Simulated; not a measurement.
C35H36 (C35H36 atom sphere)

C35H36 (C35H36 atom sphere), 71 atoms.

Geometry: PBE-D4/def2-SVP.

Computed with RKS PBE0-D4/def2-SVP.

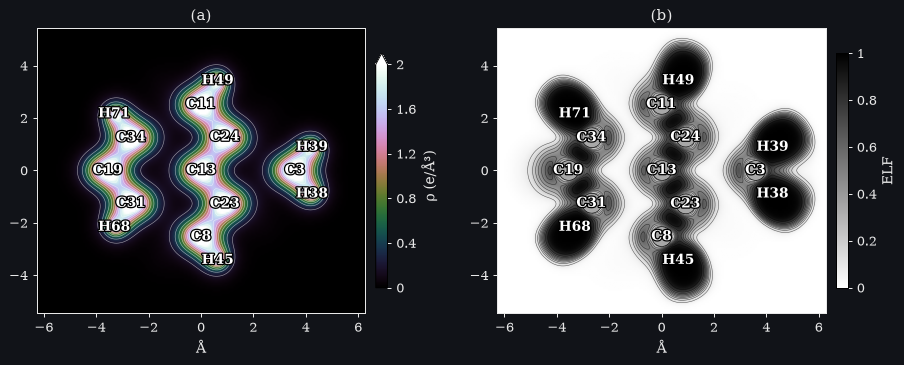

Figure 1. (a) electron density; (b) ELF on the plane of atoms C11, C24 and C13. Grey discs cover the atomic cores in the ELF map.

Describe what can be read from this map.

The plane passes through C and H nuclei.
C–C (1.55 Å): ρ is about 1.6 e/Å³ halfway; the ELF peaks at about 0.95 between the atoms (localised, covalent bonding).
C–H (1.11 Å): the density is about 1.9 e/Å³ at the midpoint; the ELF climbs to about 1 towards the hydrogen, as it does in any bond to H: a covalent bond by its length.

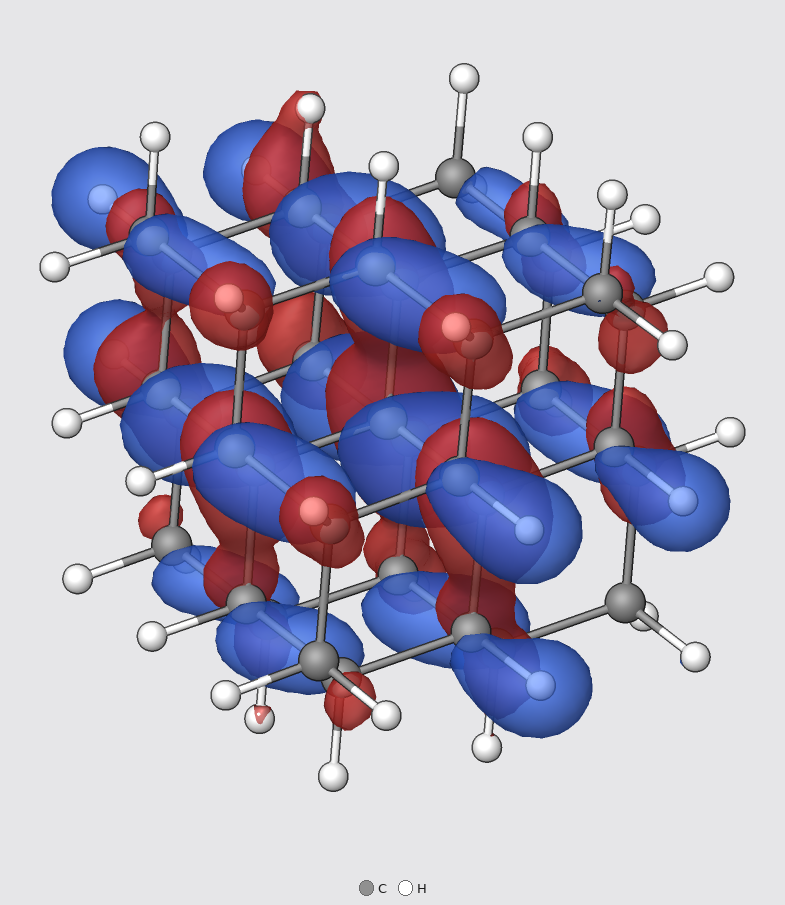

Figure 2. The HOMO at ±0.08 Å⁻³ᐟ² (blue and red are the two phases), seen at a tilt.

Where does this orbital lie, and at what energy?

No atom holds more than about 10 % of it (Hirshfeld); by element the shares are C 80 % and H 20 %. It is one of a degenerate set, so its orientation is arbitrary. Its energy is −6.69 eV.

Cost: the PBE0-D4/def2-SVP single point behind this (71 atoms in its input) took 19 s of wall time on one NVIDIA H100 GPU, with 2 threads of AMD EPYC 7R13. Command: `dft run in.yaml --threads 2 --pin off --events-out ev --progress --plain --max-ram 32768MiB --backend cuda --devices 0, --max-vram 18GiB`. The host and GPU were shared, and the program was a development build.
